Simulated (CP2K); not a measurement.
# Isocyanoethylene: C 1s absorption

The C K edge of one free molecule of isocyanoethylene (C₃H₃N), computed by linear-response time-dependent DFT in CP2K (PBE with 45 % exact exchange, aug-cc-pVDZ basis) at a relaxed geometry; the core level is corrected by the GW2X method. Each line is drawn as a Gaussian of 0.6 eV full width. Dashed lines mark the ionisation thresholds.

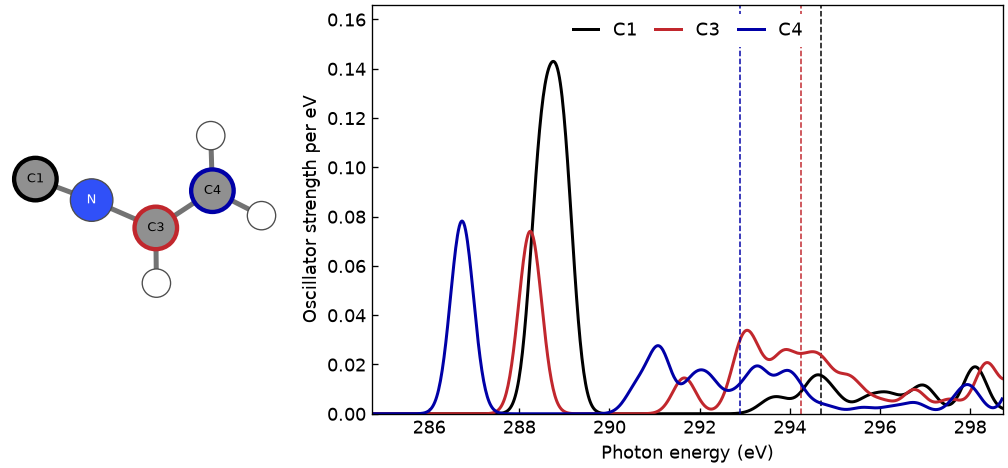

## Read from the plot

1. Which C atom has its first maximum at the lowest photon energy?
2. How far apart are the first maxima of C4 and C1?

## Answers

1. C4 (bonded to C and two H), at 286.7 eV.
2. 2.0 eV.

The level of C1 is the deepest: its ionisation energy, 294.7 eV, exceeds that of C4 by 1.8 eV. Against measured spectra such C 1s lines come out up to 2.5 eV too high, by how much varies from molecule to molecule. Vibrations aren't included. Past the threshold the finite basis replaces the continuum by separate lines, which shouldn't be read one by one.

Cost of the run (CP2K, core-level spectrum, PBEh(45%), all-electron, C3H3N, 7 atoms, basis aug-cc-pVDZ): 20 s of wall time on 2 threads of Arm Neoverse V2, shared host.
